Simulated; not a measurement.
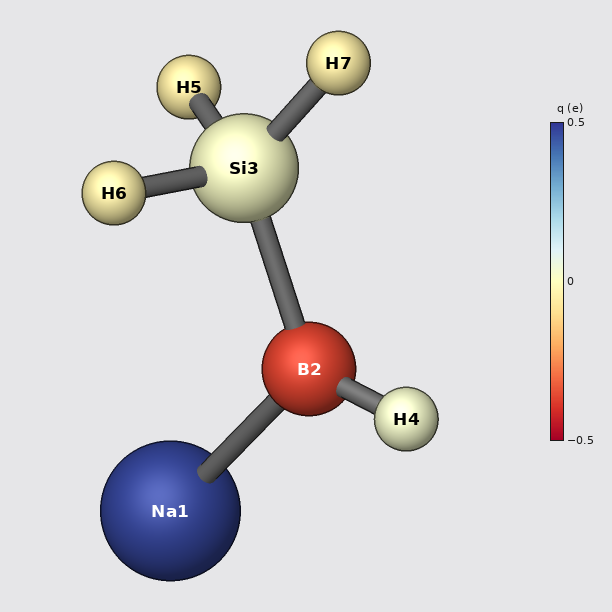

Atoms are coloured by their Mulliken charges. The computed structure is the end point of a PBE0-D4/def2-TZVP optimisation. No frequency run is at hand to confirm it as a minimum. Method: RKS PBE0-D4/def2-TZVP.

Give the Mulliken charges atom by atom.

```json
{"atom": "Na1", "value (e)": "0.47"}
{"atom": "B2", "value (e)": "−0.37"}
{"atom": "Si3", "value (e)": "0.02"}
{"atom": "H4", "value (e)": "0.02"}
{"atom": "H5", "value (e)": "−0.05"}
{"atom": "H6", "value (e)": "−0.04"}
{"atom": "H7", "value (e)": "−0.05"}
```

Mulliken values depend strongly on the basis set and can even reverse the polarity of a bond.

The PBE0-D4/def2-TZVP run behind this (7 atoms in its input) took 27 s of wall time on 2 threads of Arm Neoverse V1. The host was shared, so the time is rough. The program was a development build.
